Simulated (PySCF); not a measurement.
## Electronic structure of GeO (Germanium Oxide) in real space

Input

```
{"job": {"kind": "hnmr", "xc": "PBE", "basis": {"default": "pcSseg-1", "Ge": "x2c-TZVPall-2c"}, "rel": "so"}, "charge": 0, "multiplicity": 1}
O      0.821304    -0.038116     0.004539
Ge    -0.801449     0.009289    -0.016579
```

Command:

```sh
OMP_NUM_THREADS=1 python heavy_run.py task.json out
```

Geometry: PBE0-D3(BJ)/def2-SVP.

These are results of PBE/pcSseg-1 Ge:x2c-TZVPall-2c, SCF density, gas phase, X2C in PySCF, not measurements.

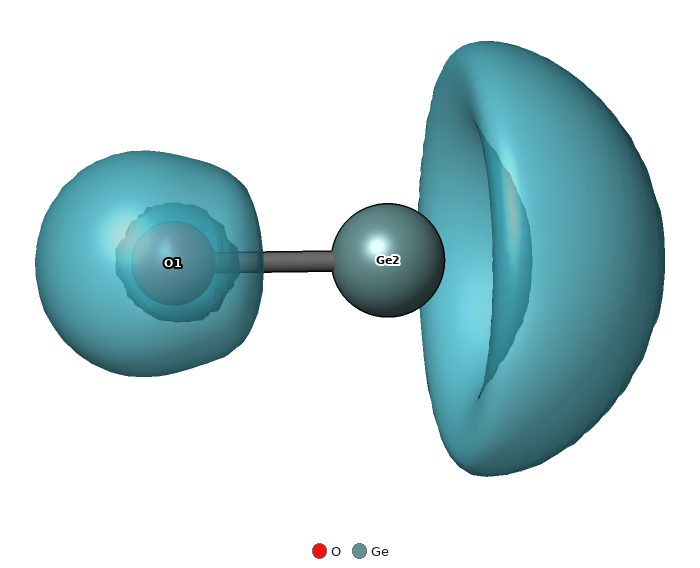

Figure 1. Isosurface of the ELF at 0.75 (cyan), seen from one side. Only the valence region is drawn (cores and ρ < 0.01 e/Å³ removed).

Q: Where are the electrons localised?

A: At this value the surface marks out one lobe on Ge, pointing away from the bonds (lone pairs) and one region wrapped around O (its valence shell).


Ge–O (1.62 Å): the ELF peaks at about 0.85 in the valence shell of O, 0.6 Å from its nucleus, and is about 0.25 at the midpoint.

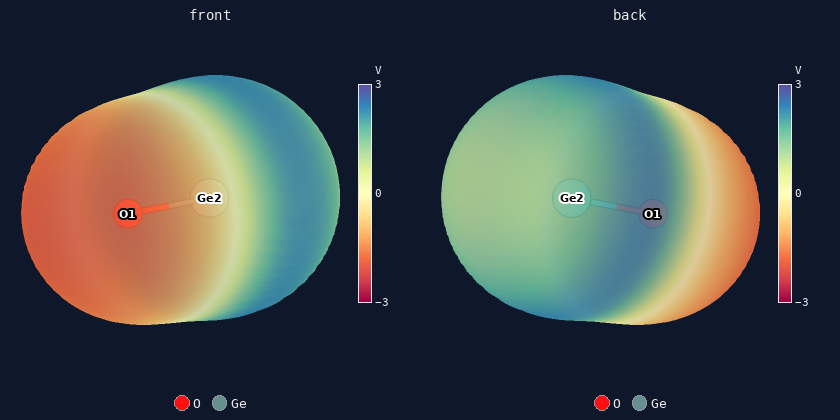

Figure 2. The electrostatic potential painted on the density surface at 0.004 e/bohr³, seen from the front and from behind; red is negative and blue positive.

Q: Describe the electrostatic potential map.

A: The most negative region (about −2.0 V) lies over O1, the most positive (about +2.3 V) over Ge2. O1 is the likeliest acceptor of a hydrogen bond.

Q: How polar is the molecule by this calculation?

A: Its dipole moment is 2.97 D.

Cost: the PBE/pcSseg-1 Ge:x2c-TZVPall-2c NMR shielding run behind this (2 atoms in its input) took 5.8 s (wall time) on one thread of AMD EPYC 7R43, with a peak memory of 0.37 GiB. The host was shared with other jobs, which can slow a run.
